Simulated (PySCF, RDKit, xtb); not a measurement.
# Which structure has the formula CHCuO2?, part 2 of 3

Task: start from the formula CHCuO2, draw up candidate structures, narrow them down in stages, and characterise the one that lies lowest at 298.15 K.

xtb, the unnamed code and PySCF; isolated molecules. Earlier steps stand in the parts before.

## Step 7: Vibrations and thermal terms

The lowest few go on as finalists. In this search the thermal terms come from GFN2-xTB at its own nearest minimum. The first, c048:

The input, start.xyz:

```xyz
5
c048
C     -0.223702    -1.456635     0.422106
Cu     0.766838    -0.020802    -0.012568
O      1.716924     1.398283    -0.469287
O     -0.822723    -2.372632     0.725875
H      2.506265     1.556861     0.062938
```

Launch:

```
$ xtb start.xyz --gfn 2 --ohess tight
```

Standard output (excerpt; [...] marks lines left out):

```text
[...]
         ::                     SUMMARY                     ::
         :::::::::::::::::::::::::::::::::::::::::::::::::::::
         :: total energy             -14.637500874461 Eh    ::
         :: gradient norm              0.000218117083 Eh/a0 ::
         :: HOMO-LUMO gap              2.366710465270 eV    ::
         ::.................................................::
         :: SCC energy               -14.742371591118 Eh    ::
         :: -> isotropic ES            0.052774881793 Eh    ::
         :: -> anisotropic ES          0.000978830924 Eh    ::
         :: -> anisotropic XC         -0.005378150892 Eh    ::
         :: -> dispersion             -0.001865906644 Eh    ::
         :: repulsion energy           0.104870716656 Eh    ::
         :: add. restraining           0.000000000000 Eh    ::
         :: total charge               0.000000000000 e     ::
         :::::::::::::::::::::::::::::::::::::::::::::::::::::
[...]
          | TOTAL ENERGY              -14.637500874462 Eh   |
          | TOTAL ENTHALPY            -14.611933590553 Eh   |
          | TOTAL FREE ENERGY         -14.646274658765 Eh   |
          | GRADIENT NORM               0.000217947985 Eh/α |
[...]
```

Hardware: 2 threads of Arm Neoverse V1, shared host.

## Step 8: Zero-point energy and free-energy terms

As xtb prints them, at 298.15 K, with its own treatment of low modes:

| label | SMILES | spin | lowest mode (cm⁻¹) | zero-point (kcal/mol) | G − E (kcal/mol) |
| --- | --- | --- | --- | --- | --- |
| c048 | [O][C][Cu][OH] ‡ | singlet | 107 | 11.9 | -5.5 |
| c230a | [CH]1[O][Cu][O]1 ‡ | singlet | 250 | 14.1 | -2.9 |
| c574d | [O][C][O][CuH] ‡ | singlet | 64 | 11.2 | -6.9 |

‡ marks the bonded skeleton alone, with all bonds drawn single: no Lewis structure was assigned that passes a check against the bond lengths.

## Step 9: The final energy

Each finalist gets a single point at CCSD(T)/def2-SVP + MP2/def2-TZVPP - MP2/def2-SVP.

c048, CCSD(T)/def2-SVP:

The input, job.py:

```python
from pyscf import gto, cc

mol = gto.Mole()
mol.atom = '''
C       -0.223702      -1.456635       0.422106
Cu       0.766838      -0.020802      -0.012568
O        1.716924       1.398283      -0.469287
O       -0.822723      -2.372632       0.725875
H        2.506265       1.556861       0.062938
'''
mol.max_memory = 3720
mol.verbose = 3
mol.charge = 0
mol.basis = 'def2-svp'
mol.build()

mf = mol.RHF()
mf.conv_tol = 1e-09
mf.max_cycle = 100
mf.kernel()
if not mf.converged:
    mf = mf.newton().run(mf.mo_coeff, mf.mo_occ)

mycc = cc.CCSD(mf, frozen=8)
mycc.kernel()
e_t = mycc.ccsd_t()
energy = mycc.e_tot + e_t
print('Final energy', energy)
```

Launch:

```
$ OMP_NUM_THREADS=2 python job.py
```

Standard output:

```text
converged SCF energy = -1826.71834042744
E(CCSD) = -1827.589611517109  E_corr = -0.871271089671579
CCSD(T) correction = -0.0394843091904123
Final energy -1827.6290958262996
```

Run time: 27 s. Hardware: 2 threads of Arm Neoverse V1, shared host; peak memory 0.37 GiB.

## Step 10: c048 at MP2/def2-TZVPP

The input, input.py:

```python
from pyscf import gto, scf, mp

system = gto.Mole()
system.atom = '''
C       -0.223702      -1.456635       0.422106
Cu       0.766838      -0.020802      -0.012568
O        1.716924       1.398283      -0.469287
O       -0.822723      -2.372632       0.725875
H        2.506265       1.556861       0.062938
'''
system.max_memory = 3720
system.charge = 0
system.basis = 'def2-tzvpp'
system.verbose = 3
system.build()

calc0 = scf.RHF(system)
calc0.max_cycle = 100
calc0.conv_tol = 1e-09
calc0.kernel()
if not calc0.converged:
    calc0 = calc0.newton().run(calc0.mo_coeff, calc0.mo_occ)

pt = mp.MP2(calc0, frozen=8).run()
e_tot = pt.e_tot
print('E = %.10f Eh' % e_tot)
```

Launch:

```
$ OMP_NUM_THREADS=2 python input.py
```

Standard output:

```text
converged SCF energy = -1827.19283248796
E(RMP2) = -1828.72520065767  E_corr = -1.53236816971691
E(SCS-RMP2) = -1828.61669844816  E_corr = -1.42386596019955
E = -1828.7252006577 Eh
```

Run time: 9.6 s. Hardware: 2 threads of Arm Neoverse V1, shared host; peak memory 1.3 GiB.

## Step 11: c230a at CCSD(T)/def2-SVP

The input, run.py:

```python
# CHCuO2
from pyscf import gto, cc

mol = gto.M(
    atom=[
    ('C', (-0.267669, 0.329841, -0.527324)),
    ('Cu', (1.582483, 0.265091, -1.996222)),
    ('O', (0.885464, 0.265108, -0.024146)),
    ('O', (-0.493944, 0.361984, -1.766262)),
    ('H', (-1.139478, 0.360417, 0.164685)),
],
    verbose=3,
    basis='def2-svp',
    spin=0,
    max_memory=3720,
)

hf = mol.RHF()
hf.conv_tol = 1e-09
hf.max_cycle = 100
hf.kernel()
if not hf.converged:
    hf = hf.newton().run(hf.mo_coeff, hf.mo_occ)

mycc = cc.CCSD(hf, frozen=8)
mycc.kernel()
e_t = mycc.ccsd_t()
e_tot = mycc.e_tot + e_t
print('Final energy', e_tot)
```

Launch:

```
$ OMP_NUM_THREADS=2 python run.py
```

Standard output:

```text
converged SCF energy = -1826.76260112492
E(CCSD) = -1827.5971262403  E_corr = -0.8345251153811835
CCSD(T) correction = -0.0305792401473695
Final energy -1827.6277054804475
```

It took 27 s on 2 threads of Arm Neoverse V1, shared host; peak memory 0.39 GiB.

## Step 12: Putting it together

Energies in kcal/mol from c048; G adds the thermal terms to the CCSD(T)/def2-SVP + MP2/def2-TZVPP - MP2/def2-SVP energy. The columns left of the relaxed level are at the tight-binding geometries.

| label | SMILES | spin | GFN2-xTB | HF/STO-3G | r2SCAN-D4/def2-SVP | B3LYP-D3(BJ)/def2-SVP | HF/def2-SVP | MP2/def2-SVP | CCSD(T)/def2-SVP + MP2/def2-TZVPP - MP2/def2-SVP | G | share at equilibrium | T1 |
| --- | --- | --- | --- | --- | --- | --- | --- | --- | --- | --- | --- | --- |
| c048 | [O][C][Cu][OH] ‡ | singlet | 0.0 | 0.0 | 0.0 | 0.0 | 0.0 | 0.0 | 0.0 | 0.0 | 100.0 % | 0.031 |
| c574d | [O][C][O][CuH] ‡ | singlet | -58.9 | 77.3 | 11.8 | 3.8 | -9.2 | 10.9 | 22.1 | 20.7 | < 0.1 % | 0.026 |
| c230a | [CH]1[O][Cu][O]1 ‡ | singlet | -28.0 | -39.3 | 8.7 | 2.5 | -27.8 | 7.8 | 18.3 | 20.9 | < 0.1 % | 0.024 |

‡ marks the bonded skeleton alone, with all bonds drawn single: no Lewis structure was assigned that passes a check against the bond lengths.

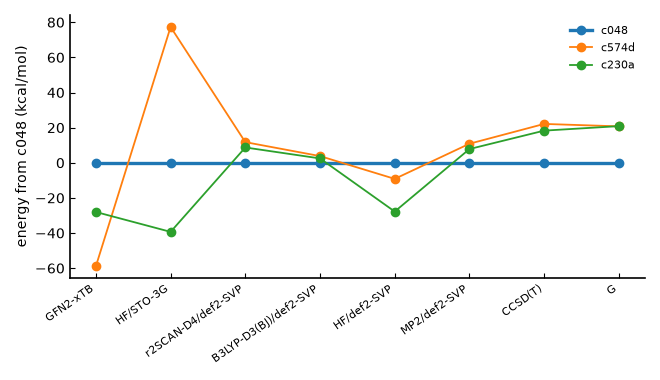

The finalists at each level, measured from c048.

Lowest found: c048, `[O][C][Cu][OH]` ‡, a singlet. Bond lengths: C1–Cu2 1.798 Å, Cu2–O3 1.768 Å, C1–O4 1.136 Å, O3–H5 0.965 Å. Angles: C1–Cu2–O3 178.8°, Cu2–C1–O4 178.0°, Cu2–O3–H5 115.4°.

```xyz
5

C    -0.2237   -1.4566    0.4221
Cu    0.7668   -0.0208   -0.0126
O     1.7169    1.3983   -0.4693
O    -0.8227   -2.3726    0.7259
H     2.5063    1.5569    0.0629
```

‡ marks the bonded skeleton alone, with all bonds drawn single: no Lewis structure was assigned that passes a check against the bond lengths.

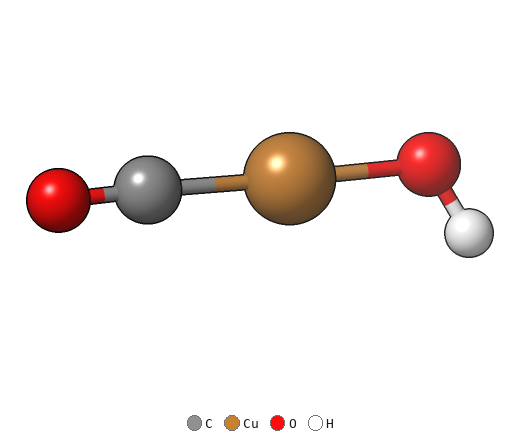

The lowest structure found, seen from a chosen angle (carbon grey, copper orange, oxygen red, hydrogen white).

## Step 13: Density, orbitals and dipole (PBE0/def2-TZVPD)

start.xyz: that of step 7 with these lines changed.

```diff
@@ -1,3 +1,3 @@
 5
-c048
+CHCuO2
 C     -0.223702    -1.456635     0.422106
```

The input, input.py:

```python
# O=[C+][Cu-][OH]
from pyscf import gto, dft

mol = gto.M(
    atom='start.xyz',
    verbose=3,
    spin=0,
    max_memory=3720,
    basis='def2-tzvpd',
)

calc0 = dft.RKS(mol)
calc0.xc = 'pbe0'
calc0 = calc0.density_fit(auxbasis='def2-universal-jkfit')
calc0.max_cycle = 100
calc0.grids.level = 3
calc0.conv_tol = 1e-09
calc0.kernel()
if not calc0.converged:
    calc0 = calc0.newton().run(calc0.mo_coeff, calc0.mo_occ)

e_final = calc0.e_tot
print('Final energy', e_final)
grad = calc0.nuc_grad_method().kernel()
dip = calc0.dip_moment()
pop, q = calc0.mulliken_pop()
```

Launch:

```
$ OMP_NUM_THREADS=2 python input.py
```

Standard output:

```text
converged SCF energy = -1829.338352067
Final energy -1829.3383520670045
--------------- DFRKS gradients ---------------
         x                y                z
0 C     0.0082411842     0.0134138371    -0.0048885824
1 Cu     0.0036743808     0.0048209581    -0.0011516242
2 O    -0.0056760606    -0.0008842716    -0.0039715498
3 O    -0.0112204612    -0.0176538874     0.0061013112
4 H     0.0049662032     0.0002844171     0.0039856120
----------------------------------------------
Dipole moment(X, Y, Z, Debye): -1.15280, -2.85533,  1.56700
 ** Mulliken pop  **
pop of  0 C 1s            0.85925
pop of  0 C 2s            1.11048
pop of  0 C 3s            0.58811
pop of  0 C 4s            0.84954
pop of  0 C 5s            0.00902
pop of  0 C 6s           -0.20864
pop of  0 C 2px           0.35273
pop of  0 C 2py           0.46697
pop of  0 C 2pz           0.28946
pop of  0 C 3px           0.31624
pop of  0 C 3py           0.34731
pop of  0 C 3pz           0.29939
pop of  0 C 4px          -0.00046
pop of  0 C 4py          -0.01459
pop of  0 C 4pz           0.02383
pop of  0 C 3dxy          0.01239
pop of  0 C 3dyz          0.00877
pop of  0 C 3dz^2         0.00516
pop of  0 C 3dxz          0.00429
pop of  0 C 3dx2-y2       0.01114
pop of  0 C 4dxy          0.00900
pop of  0 C 4dyz          0.02016
pop of  0 C 4dz^2         0.00803
pop of  0 C 4dxz          0.01123
pop of  0 C 4dx2-y2       0.03032
pop of  0 C 5dxy         -0.02042
pop of  0 C 5dyz         -0.00364
pop of  0 C 5dz^2        -0.00508
pop of  0 C 5dxz         -0.00061
pop of  0 C 5dx2-y2      -0.00284
pop of  0 C 4f-3          0.00562
pop of  0 C 4f-2          0.00346
pop of  0 C 4f-1          0.00281
pop of  0 C 4f+0          0.00179
pop of  0 C 4f+1          0.00135
pop of  0 C 4f+2          0.00161
pop of  0 C 4f+3          0.00357
pop of  1 Cu 1s           1.99969
pop of  1 Cu 2s           2.00045
pop of  1 Cu 3s           1.22833
pop of  1 Cu 4s           0.75782
pop of  1 Cu 5s           0.92336
pop of  1 Cu 6s           0.28801
pop of  1 Cu 2px          1.99526
pop of  1 Cu 2py          1.99526
pop of  1 Cu 2pz          1.99525
pop of  1 Cu 3px          1.61690
pop of  1 Cu 3py          1.62376
pop of  1 Cu 3pz          1.61081
pop of  1 Cu 4px          0.39069
pop of  1 Cu 4py          0.38861
pop of  1 Cu 4pz          0.39255
pop of  1 Cu 5px          0.07690
pop of  1 Cu 5py          0.10592
pop of  1 Cu 5pz          0.05945
pop of  1 Cu 6px          0.01007
pop of  1 Cu 6py          0.00966
pop of  1 Cu 6pz          0.00493
pop of  1 Cu 3dxy         1.05150
pop of  1 Cu 3dyz         1.07874
pop of  1 Cu 3dz^2        1.10254
pop of  1 Cu 3dxz         1.10505
pop of  1 Cu 3dx2-y2      1.05257
pop of  1 Cu 4dxy         0.58370
pop of  1 Cu 4dyz         0.59430
pop of  1 Cu 4dz^2        0.60451
pop of  1 Cu 4dxz         0.60513
pop of  1 Cu 4dx2-y2      0.58317
pop of  1 Cu 5dxy         0.23908
pop of  1 Cu 5dyz         0.24026
pop of  1 Cu 5dz^2        0.23381
pop of  1 Cu 5dxz         0.23544
pop of  1 Cu 5dx2-y2      0.24653
pop of  1 Cu 6dxy         0.01113
pop of  1 Cu 6dyz         0.00362
pop of  1 Cu 6dz^2        0.01103
pop of  1 Cu 6dxz         0.00956
pop of  1 Cu 6dx2-y2      0.00641
pop of  1 Cu 4f-3         0.00007
pop of  1 Cu 4f-2         0.00007
pop of  1 Cu 4f-1         0.00005
pop of  1 Cu 4f+0         0.00004
pop of  1 Cu 4f+1         0.00003
pop of  1 Cu 4f+2         0.00002
pop of  1 Cu 4f+3         0.00013
pop of  2 O 1s            0.79244
pop of  2 O 2s            1.17844
pop of  2 O 3s            0.58176
pop of  2 O 4s            0.93506
pop of  2 O 5s            0.29984
pop of  2 O 6s           -0.10889
pop of  2 O 2px           0.58440
pop of  2 O 2py           0.64590
pop of  2 O 2pz           0.63583
pop of  2 O 3px           0.61189
pop of  2 O 3py           0.67238
pop of  2 O 3pz           0.64934
pop of  2 O 4px           0.29601
pop of  2 O 4py           0.37795
pop of  2 O 4pz           0.38060
pop of  2 O 5px           0.02735
pop of  2 O 5py           0.02289
pop of  2 O 5pz           0.03833
pop of  2 O 3dxy          0.00014
pop of  2 O 3dyz          0.00016
pop of  2 O 3dz^2         0.00013
pop of  2 O 3dxz          0.00077
pop of  2 O 3dx2-y2       0.00042
pop of  2 O 4dxy          0.00212
pop of  2 O 4dyz          0.00243
pop of  2 O 4dz^2         0.00193
pop of  2 O 4dxz          0.00577
pop of  2 O 4dx2-y2       0.00379
pop of  2 O 5dxy          0.00278
pop of  2 O 5dyz          0.00250
pop of  2 O 5dz^2         0.00224
pop of  2 O 5dxz          0.00022
pop of  2 O 5dx2-y2       0.00017
pop of  2 O 4f-3          0.00020
pop of  2 O 4f-2          0.00018
pop of  2 O 4f-1          0.00007
pop of  2 O 4f+0          0.00017
pop of  2 O 4f+1          0.00012
pop of  2 O 4f+2          0.00034
pop of  2 O 4f+3          0.00025
pop of  3 O 1s            0.79384
pop of  3 O 2s            1.17621
pop of  3 O 3s            0.62228
pop of  3 O 4s            0.91447
pop of  3 O 5s            0.31591
pop of  3 O 6s            0.06142
pop of  3 O 2px           0.61542
pop of  3 O 2py           0.64878
pop of  3 O 2pz           0.59698
pop of  3 O 3px           0.58108
pop of  3 O 3py           0.55814
pop of  3 O 3pz           0.59347
pop of  3 O 4px           0.20301
pop of  3 O 4py           0.14281
pop of  3 O 4pz           0.23532
pop of  3 O 5px           0.00320
pop of  3 O 5py           0.00131
pop of  3 O 5pz           0.00613
pop of  3 O 3dxy          0.00163
pop of  3 O 3dyz          0.00104
pop of  3 O 3dz^2         0.00064
pop of  3 O 3dxz          0.00049
pop of  3 O 3dx2-y2       0.00127
pop of  3 O 4dxy          0.00523
pop of  3 O 4dyz          0.00659
pop of  3 O 4dz^2         0.00301
pop of  3 O 4dxz          0.00327
pop of  3 O 4dx2-y2       0.00916
pop of  3 O 5dxy          0.00367
pop of  3 O 5dyz          0.00370
pop of  3 O 5dz^2         0.00190
pop of  3 O 5dxz          0.00189
pop of  3 O 5dx2-y2       0.00547
pop of  3 O 4f-3          0.00054
pop of  3 O 4f-2          0.00028
pop of  3 O 4f-1          0.00024
pop of  3 O 4f+0          0.00013
pop of  3 O 4f+1          0.00011
pop of  3 O 4f+2          0.00014
pop of  3 O 4f+3          0.00020
pop of  4 H 1s            0.25612
pop of  4 H 2s            0.33582
pop of  4 H 3s            0.09719
pop of  4 H 2px           0.01860
pop of  4 H 2py           0.01536
pop of  4 H 2pz           0.01654
pop of  4 H 3px           0.00130
pop of  4 H 3py           0.01462
pop of  4 H 3pz           0.00682
 ** Mulliken atomic charges  **
charge of    0C =      0.60326
charge of    1Cu =     -0.07216
charge of    2O =     -0.64839
charge of    3O =     -0.12035
charge of    4H =      0.23764
```

Run time: 19 s. Hardware: 2 threads of Arm Neoverse V1, shared host; peak memory 1.5 GiB.

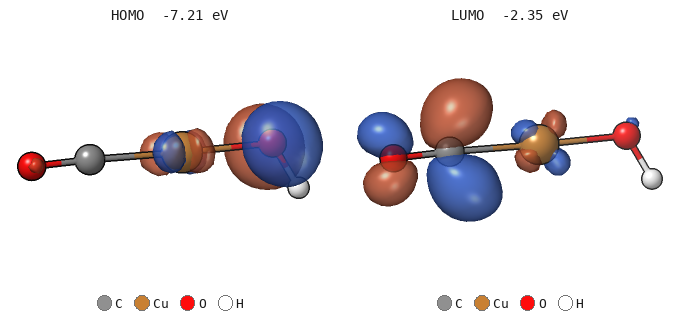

Frontier orbitals of this run, surfaces at ±0.2 Å^-3/2.

## Step 14: Electronic excitations (TD-B3LYP/def2-SVPD)

An in-house driver calls PySCF's response routines at TD-B3LYP/def2-SVPD; it has no typed input.

Standard output:

```text
coarse grid: 25456 points
cycle   1  E = -1826.7466955162  dE =  2.548e+00  |g| = 4.571e+00  |ddm| = 4.092e+00
cycle   2  E = -1816.4568884648  dE =  1.029e+01  |g| = 6.229e+00  |ddm| = 8.157e+01
cycle   3  E = -1827.6902730634  dE = -1.123e+01  |g| = 2.688e+00  |ddm| = 7.842e+01
cycle   4  E = -1829.0067364285  dE = -1.316e+00  |g| = 1.374e+00  |ddm| = 4.017e+00
cycle   5  E = -1829.1588235954  dE = -1.521e-01  |g| = 1.075e+00  |ddm| = 1.834e+00
cycle   6  E = -1829.3582674245  dE = -1.994e-01  |g| = 4.079e-01  |ddm| = 1.087e+00
cycle   7  E = -1829.3880722679  dE = -2.980e-02  |g| = 1.531e-01  |ddm| = 5.053e-01
cycle   8  E = -1829.3925600800  dE = -4.488e-03  |g| = 3.947e-02  |ddm| = 1.245e-01
cycle   9  E = -1829.3927913828  dE = -2.313e-04  |g| = 1.273e-02  |ddm| = 4.626e-02
cycle  10  E = -1829.3928231716  dE = -3.179e-05  |g| = 1.588e-03  |ddm| = 1.342e-02
cycle  11  E = -1829.3928235642  dE = -3.926e-07  |g| = 4.832e-04  |ddm| = 2.029e-03
final grid: 52040 points
cycle  12  E = -1829.3928328428  dE =  4.342e-07  |g| = 1.765e-03  |ddm| = 2.927e-03
cycle  13  E = -1829.3928261562  dE =  6.687e-06  |g| = 6.857e-03  |ddm| = 1.022e-02
cycle  14  E = -1829.3928333247  dE = -7.169e-06  |g| = 2.359e-04  |ddm| = 8.013e-03
cycle  15  E = -1829.3928333344  dE = -9.692e-09  |g| = 6.560e-05  |ddm| = 1.853e-04
cycle  16  E = -1829.3928333353  dE = -8.390e-10  |g| = 4.055e-06  |ddm| = 6.254e-05
converged SCF energy = -1829.3928333353

Static polarisability (au): isotropic 44.375, principal 31.904 32.033 69.188

Singlet excitations
state   eV       nm        f      main configurations
  1   3.2202    385.0   0.00000   H->L 0.98
  2   3.5158    352.6   0.01199   H-1->L 0.68, H->L+1 0.30
  3   3.5917    345.2   0.01069   H-1->L+1 0.97
  4   3.8954    318.3   0.06871   H->L+1 0.55, H-1->L 0.24, H-2->L 0.20
  5   4.6122    268.8   0.00416   H-2->L+1 0.94
  6   4.7945    258.6   0.00007   H-3->L 0.62, H-4->L+1 0.38
  7   4.7948    258.6   0.00011   H-4->L 0.62, H-3->L+1 0.38
  8   5.0107    247.4   0.01786   H-3->L+1 0.56, H-4->L 0.34

Triplet excitations (Tamm-Dancoff, eV): 2.9916 3.1163 3.3180
```

It took 5.1 s on 2 threads of Arm Neoverse V1, shared host; peak memory 0.36 GiB.

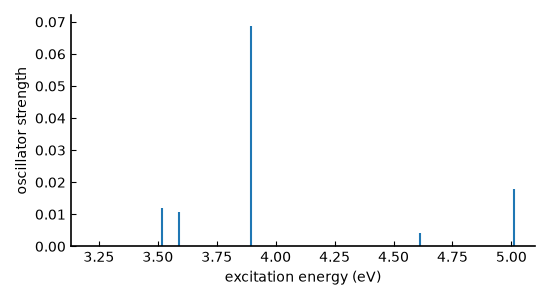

Vertical excitations as sticks.

The roots found:

| excited state | energy (eV) | strength |
| --- | --- | --- |
| 1 | 3.220 | 0.0000 |
| 2 | 3.516 | 0.0120 |
| 3 | 3.592 | 0.0107 |
| 4 | 3.895 | 0.0687 |
| 5 | 4.612 | 0.0042 |
| 6 | 4.795 | 0.0001 |
| 7 | 4.795 | 0.0001 |
| 8 | 5.011 | 0.0179 |

## Step 15: NMR shieldings (GIAO PBE0/pcSseg-1)

An in-house driver calls PySCF's response routines at GIAO PBE0/pcSseg-1; it has no typed input.

Standard output:

```text
coarse grid: 25456 points
cycle   1  E = -1825.9658125249  dE =  2.947e+00  |g| = 5.744e+00  |ddm| = 2.688e+00
cycle   2  E = -1809.2627208489  dE =  1.670e+01  |g| = 1.160e+01  |ddm| = 9.813e+00
cycle   3  E = -1826.5236111113  dE = -1.726e+01  |g| = 3.982e+00  |ddm| = 8.914e+00
cycle   4  E = -1821.5405785802  dE =  4.983e+00  |g| = 4.609e+00  |ddm| = 4.230e+00
cycle   5  E = -1828.9098101428  dE = -7.369e+00  |g| = 9.523e-01  |ddm| = 3.734e+00
cycle   6  E = -1828.7249019471  dE =  1.849e-01  |g| = 1.332e+00  |ddm| = 1.142e+00
cycle   7  E = -1829.0547906395  dE = -3.299e-01  |g| = 1.399e-01  |ddm| = 7.175e-01
cycle   8  E = -1829.0577740344  dE = -2.983e-03  |g| = 4.207e-02  |ddm| = 8.253e-02
cycle   9  E = -1829.0579852284  dE = -2.112e-04  |g| = 2.526e-02  |ddm| = 3.359e-02
cycle  10  E = -1829.0580692229  dE = -8.399e-05  |g| = 6.833e-03  |ddm| = 1.448e-02
cycle  11  E = -1829.0580771519  dE = -7.929e-06  |g| = 1.144e-03  |ddm| = 4.660e-03
final grid: 52040 points
cycle  12  E = -1829.0581120052  dE =  1.789e-06  |g| = 4.748e-03  |ddm| = 2.351e-03
cycle  13  E = -1829.0580839364  dE =  2.807e-05  |g| = 1.865e-02  |ddm| = 8.140e-03
cycle  14  E = -1829.0581139659  dE = -3.003e-05  |g| = 4.849e-04  |ddm| = 6.416e-03
cycle  15  E = -1829.0581140047  dE = -3.878e-08  |g| = 1.321e-04  |ddm| = 2.581e-04
cycle  16  E = -1829.0581140068  dE = -2.135e-09  |g| = 2.653e-05  |ddm| = 7.050e-05
cycle  17  E = -1829.0581140069  dE = -1.321e-10  |g| = 1.076e-05  |ddm| = 1.756e-05
converged SCF energy = -1829.0581140069

GIAO shielding tensors (ppm)
atom      isotropic    diamagn.    paramagn.     s11        s22        s33       span
  0 C        6.162     256.488    -250.326   -131.683   -126.852    277.020    408.703
  1 Cu     602.681    2404.206   -1801.525   -343.666   -247.323   2399.033   2742.699
  2 O      321.639     384.975     -63.336    233.771    347.950    383.194    149.423
  3 O      -41.485     400.478    -441.963   -270.459   -247.811    393.816    664.275
  4 H       30.573      30.683      -0.110     22.511     24.806     44.403     21.891
```

It took 3.9 s on 2 threads of Arm Neoverse V1, shared host; peak memory 0.46 GiB.

Isotropic shieldings (absolute, not shifts):

| atoms | shielding (ppm) |
| --- | --- |
| C1 | 6.2 |
| Cu2 | 602.7 |
| O3 | 321.6 |
| O4 | -41.5 |
| H5 | 30.57 |

## Step 16: The cation at the same geometry (PBE0/def2-TZVPD)

The input, input.py:

```python
from pyscf import gto, dft

system = gto.M(
    atom=[
    ('C', (-0.223702, -1.456635, 0.422106)),
    ('Cu', (0.766838, -0.020802, -0.012568)),
    ('O', (1.716924, 1.398283, -0.469287)),
    ('O', (-0.822723, -2.372632, 0.725875)),
    ('H', (2.506265, 1.556861, 0.062938)),
],
    max_memory=3720,
    basis='def2-tzvpd',
    charge=1,
    verbose=3,
    spin=1,
)

mf = dft.UKS(system, xc='pbe0')
mf = mf.density_fit(auxbasis='def2-universal-jkfit')
mf.max_cycle = 100
mf.conv_tol = 1e-09
mf.grids.level = 3
mf.kernel()
if not mf.converged:
    mf = mf.newton().run(mf.mo_coeff, mf.mo_occ)
for _ in range(3):
    mo, _, stable, _ = mf.stability(return_status=True)
    if stable:
        break
    mf.kernel(mf.make_rdm1(mo, mf.mo_occ))

e_final = mf.e_tot
print(f'total energy: {e_final:.8f} hartree')
```

Launch:

```
$ OMP_NUM_THREADS=2 python input.py
```

Standard output:

```text
WARN: HOMO -0.112999477266613 >= LUMO -0.112999477266614

converged SCF energy = -1828.9839376415  <S^2> = 0.75451627  2S+1 = 2.0045112
<class 'pyscf.df.df_jk.DFUKS'> wavefunction has an internal instability
converged SCF energy = -1828.99469145384  <S^2> = 0.75645579  2S+1 = 2.0064454
<class 'pyscf.df.df_jk.DFUKS'> wavefunction is stable in the internal stability analysis
total energy: -1828.99469145 hartree
```

It took 6.9 min on 2 threads of Arm Neoverse V1, shared host; peak memory 0.7 GiB.

(Part 2 of 3 ends here.)
